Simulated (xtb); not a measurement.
Energy and gradient calculation of Si₂N₂H₆

The run: energy and gradient calculation of Si₂N₂H₆, SMILES N[SiH]1N[SiH2]1. Method and program: GFN2-xTB (xtb 6.7.1).

The geometry was optimised with GFN2-xTB.

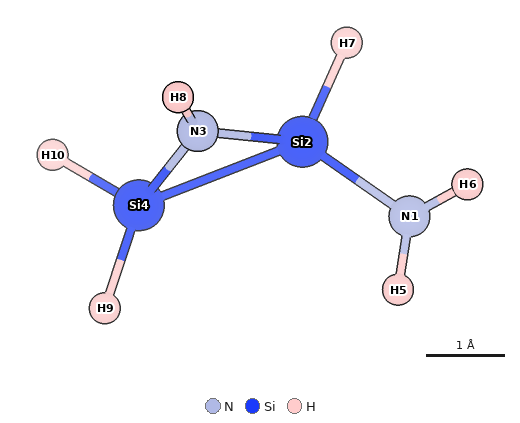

Figure 1. The input geometry (ball-and-stick view, seen on its broad side; atoms are numbered from 1 in the order of the input). Bond lengths as drawn: H–N 1.01 Å, H–Si 1.46 to 1.47 Å, N–Si 1.73 to 1.75 Å and Si–Si 2.27 Å.

**Results in brief**

- outcome: converged
- electrons treated: 24
- total energy: −12.343159 hartree
- dispersion energy: −0.006007 hartree
- basis functions: 34
- largest force: 0.003 eV/Å
- HOMO: −8.72 eV
- LUMO: −5.67 eV
- dipole moment: 0.87 D
- hardware: 1 thread of Intel Xeon @ 2.70GHz, 189 GiB of memory available, shared host
- peak memory: 0.07 GiB

Settings chosen away from the usual ones: method = gfn2-xtb; task = gradient; x = {"accuracy": 0.01}; geo = {"prev": "A"}.

**Input (coord)**
```
$coord
     -2.682485131168      0.302998686822     -2.648621239014  n
      0.016969740599     -0.905141019173     -1.264132291068  si
      0.358310970490     -1.039330471283      2.031020946964  n
      2.549486206516      1.335922986543      1.380463831300  si
     -3.314466239026      2.002089239996     -2.067360380341  h
     -4.167072871935     -0.858086838670     -2.936709986713  h
      0.380137307230     -3.326787253359     -2.538072260724  h
     -0.273896904503     -2.014637021464      3.545768716680  h
      1.952842977188      3.797612517309      2.517360862398  h
      5.180155047347      0.705378070539      1.980300697779  h
$end
```

Command:
```bash
xtb coord --acc 0.01 --grad --gfn2 > coord.out 2> xtb.err
```

**Log**
```
* xtb version 6.7.1
   ID    Z sym.   atoms
    1    7 n      1, 3
    2   14 si     2, 4
    3    1 h      5-10

           -------------------------------------------------
          |                Calculation Setup                |
           -------------------------------------------------

          program call               : xtb coord --acc 0.01 --grad --gfn2
          coordinate file            : coord
          omp threads                :                     1

           -------------------------------------------------
          |                 G F N 2 - x T B                 |
           -------------------------------------------------

      * Hamiltonian:
        H0-scaling (s, p, d)           1.850000    2.230000    2.230000
        zeta-weighting                 0.500000
      * Dispersion:
        s8                             2.700000
        a1                             0.520000
        a2                             5.000000
        s9                             5.000000
      * Repulsion:
        kExp                           1.500000    1.000000
        rExp                           1.000000
      * Coulomb:
        alpha                          2.000000
        third order                    shell-resolved
        anisotropic                    true
        a3                             3.000000
        a5                             4.000000
        cn-shift                       1.200000
        cn-exp                         4.000000
        max-rad                        5.000000

          ...................................................
          :                      SETUP                      :
          :.................................................:
          :  # basis functions                  34          :
          :  # atomic orbitals                  32          :
          :  # shells                           16          :
          :  # electrons                        24          :
          :  max. iterations                   250          :
          :  Hamiltonian                  GFN2-xTB          :
          :  restarted?                      false          :
          :  GBSA solvation                  false          :
          :  PC potential                    false          :
          :  electronic temp.          300.0000000     K    :
          :  accuracy                    0.0100000          :
          :  -> integral cutoff          0.4500000E+02      :
          :  -> integral neglect         0.1000000E-09      :
          :  -> SCF convergence          0.1000000E-07 Eh   :
          :  -> wf. convergence          0.1000000E-05 e    :
          :  Broyden damping             0.4000000          :
          :  net charge                          0          :
          :  unpaired electrons                  0          :
          ...................................................

 iter      E             dE          RMSdq      gap      omega  full diag
   1    -12.4442866 -0.124443E+02  0.538E+00    3.02       0.0  T
   2    -12.4756798 -0.313931E-01  0.296E+00    2.92       1.0  T
   3    -12.4760795 -0.399774E-03  0.178E+00    3.03       1.0  T
   4    -12.4737677  0.231182E-02  0.974E-01    3.00       1.0  T
   5    -12.4763754 -0.260763E-02  0.709E-01    3.07       1.0  T
   6    -12.4784013 -0.202589E-02  0.283E-01    3.05       1.0  T
   7    -12.4784392 -0.379374E-04  0.128E-01    3.05       1.0  T
   8    -12.4784531 -0.139289E-04  0.586E-02    3.05       1.0  T
   9    -12.4784536 -0.518816E-06  0.210E-02    3.05       1.5  T
  10    -12.4784537 -0.106530E-06  0.141E-02    3.05       2.2  T
  11    -12.4784541 -0.364646E-06  0.625E-03    3.05       5.1  T
  12    -12.4784542 -0.738429E-07  0.109E-03    3.05      29.1  T
  13    -12.4784542 -0.298814E-08  0.549E-04    3.05      57.6  T
  14    -12.4784542 -0.748829E-09  0.920E-05    3.05     343.8  T
  15    -12.4784542 -0.171525E-10  0.301E-05    3.05    1051.1  T
  16    -12.4784542 -0.300382E-11  0.771E-06    3.05    4101.5  T
  17    -12.4784542 -0.692779E-13  0.152E-06    3.05   20866.8  T

   *** convergence criteria satisfied after 17 iterations ***

         #    Occupation            Energy/Eh            Energy/eV
      -------------------------------------------------------------
         1        2.0000           -0.7443388             -20.2545
       ...           ...                  ...                  ...
         6        2.0000           -0.4597145             -12.5095
         7        2.0000           -0.4300079             -11.7011
         8        2.0000           -0.4132692             -11.2456
         9        2.0000           -0.3964229             -10.7872
        10        2.0000           -0.3758863             -10.2284
        11        2.0000           -0.3485151              -9.4836
        12        2.0000           -0.3203555              -8.7173 (HOMO)
        13                         -0.2082679              -5.6673 (LUMO)
        14                         -0.1610240              -4.3817
        15                         -0.1455532              -3.9607
        16                         -0.1219838              -3.3193
        17                         -0.0935488              -2.5456
       ...                                ...                  ...
        32                          1.1353157              30.8935
      -------------------------------------------------------------
                  HL-Gap            0.1120876 Eh            3.0501 eV
             Fermi-level           -0.2643117 Eh           -7.1923 eV

 SCC (total)                   0 d,  0 h,  0 min,  0.013 sec
 SCC setup                      ...        0 min,  0.000 sec (  1.493%)
 Dispersion                     ...        0 min,  0.000 sec (  0.469%)
 classical contributions        ...        0 min,  0.000 sec (  0.184%)
 integral evaluation            ...        0 min,  0.002 sec ( 14.188%)
 iterations                     ...        0 min,  0.007 sec ( 55.123%)
 molecular gradient             ...        0 min,  0.003 sec ( 27.174%)
 printout                       ...        0 min,  0.000 sec (  1.223%)

         :::::::::::::::::::::::::::::::::::::::::::::::::::::
         ::                     SUMMARY                     ::
         :::::::::::::::::::::::::::::::::::::::::::::::::::::
         :: total energy             -12.343158519255 Eh    ::
         :: gradient norm              0.000082343326 Eh/a0 ::
         :: HOMO-LUMO gap              3.050059076955 eV    ::
         ::.................................................::
         :: SCC energy               -12.478448734916 Eh    ::
         :: -> isotropic ES            0.047033025415 Eh    ::
         :: -> anisotropic ES          0.004129226121 Eh    ::
         :: -> anisotropic XC          0.004796409163 Eh    ::
         :: -> dispersion             -0.006006556426 Eh    ::
         :: repulsion energy           0.135290215661 Eh    ::
         :: add. restraining           0.000000000000 Eh    ::
         :: total charge              -0.000000000000 e     ::
         :::::::::::::::::::::::::::::::::::::::::::::::::::::

           -------------------------------------------------
          |                Property Printout                |
           -------------------------------------------------

    * Orbital Energies and Occupations

         #    Occupation            Energy/Eh            Energy/eV
      -------------------------------------------------------------
         1        2.0000           -0.7443388             -20.2545
         2        2.0000           -0.6306010             -17.1595
         3        2.0000           -0.5640944             -15.3498
         4        2.0000           -0.5319759             -14.4758
         5        2.0000           -0.5027081             -13.6794
         6        2.0000           -0.4597145             -12.5095
         7        2.0000           -0.4300079             -11.7011
         8        2.0000           -0.4132692             -11.2456
         9        2.0000           -0.3964229             -10.7872
        10        2.0000           -0.3758863             -10.2284
        11        2.0000           -0.3485151              -9.4836
        12        2.0000           -0.3203555              -8.7173 (HOMO)
        13                         -0.2082679              -5.6673 (LUMO)
        14                         -0.1610240              -4.3817
        15                         -0.1455532              -3.9607
        16                         -0.1219838              -3.3193
        17                         -0.0935488              -2.5456
        18                         -0.0719360              -1.9575
        19                         -0.0613913              -1.6705
        20                         -0.0307130              -0.8357
        21                          0.0130091               0.3540
        22                          0.0338715               0.9217
        23                          0.1204196               3.2768
       ...                                ...                  ...
        32                          1.1353157              30.8935
      -------------------------------------------------------------
                  HL-Gap            0.1120876 Eh            3.0501 eV
             Fermi-level           -0.2643117 Eh           -7.1923 eV

     #   Z          covCN         q      C6AA      α(0)
     1   7 n        2.541    -0.421    31.009     8.270
     2  14 si       3.513     0.421   102.116    19.527
     3   7 n        2.499    -0.477    32.655     8.486
     4  14 si       3.608     0.385   100.872    19.284
     5   1 h        0.861     0.140     1.474     1.902
     6   1 h        0.861     0.143     1.449     1.886
     7   1 h        0.919    -0.083     4.999     3.497
     8   1 h        0.860     0.111     1.697     2.041
     9   1 h        0.917    -0.103     5.666     3.723
    10   1 h        0.918    -0.117     6.198     3.894

 Mol. C6AA /au·bohr⁶  :       1754.665531
 Mol. C8AA /au·bohr⁸  :      67041.361762
 Mol. α(0) /au        :         72.509549

Wiberg/Mayer (AO) data.
largest (>0.10) Wiberg bond orders for each atom

 ---------------------------------------------------------------------------
     #   Z sym  total        # sym  WBO       # sym  WBO       # sym  WBO
 ---------------------------------------------------------------------------
     1   7 n    3.165 --     2 si   1.089     5 h    0.973     6 h    0.966
     2  14 si   3.921 --     1 n    1.089     3 n    1.040     7 h    0.852
                             4 si   0.834
     3   7 n    3.252 --     4 si   1.109     2 si   1.040     8 h    0.953
     4  14 si   3.791 --     3 n    1.109     9 h    0.868    10 h    0.868
                             2 si   0.834
     5   1 h    0.981 --     1 n    0.973
     6   1 h    0.979 --     1 n    0.966
     7   1 h    0.993 --     2 si   0.852
     8   1 h    0.988 --     3 n    0.953
     9   1 h    0.989 --     4 si   0.868
    10   1 h    0.986 --     4 si   0.868
 ---------------------------------------------------------------------------

Topologies differ in total number of bonds
Writing topology from bond orders to xtbtopo.mol

molecular dipole:
                 x           y           z       tot (Debye)
 q only:        0.022       0.236      -0.447
   full:       -0.295       0.135      -0.105       0.867
molecular quadrupole (traceless):
                xx          xy          yy          xz          yz          zz
 q only:        1.291       0.581       0.155      -1.531      -0.482      -1.446
  q+dip:        2.180       0.916       0.701      -0.049       0.772      -2.881
   full:        2.672       0.856       0.254      -0.525      -0.117      -2.925

           -------------------------------------------------
          | TOTAL ENERGY              -12.343158519255 Eh   |
          | GRADIENT NORM               0.000082343326 Eh/α |
          | HOMO-LUMO GAP               3.050059076955 eV   |
           -------------------------------------------------

------------------------------------------------------------------------
------------------------------------------------------------------------
 total:
 *  cpu-time:     0 d,  0 h,  0 min,  0.030 sec
 * ratio c/w:     0.980 speedup
 SCF:
 *  cpu-time:     0 d,  0 h,  0 min,  0.012 sec
 * ratio c/w:     0.980 speedup
```

**Standard error**
```
normal termination of xtb
```
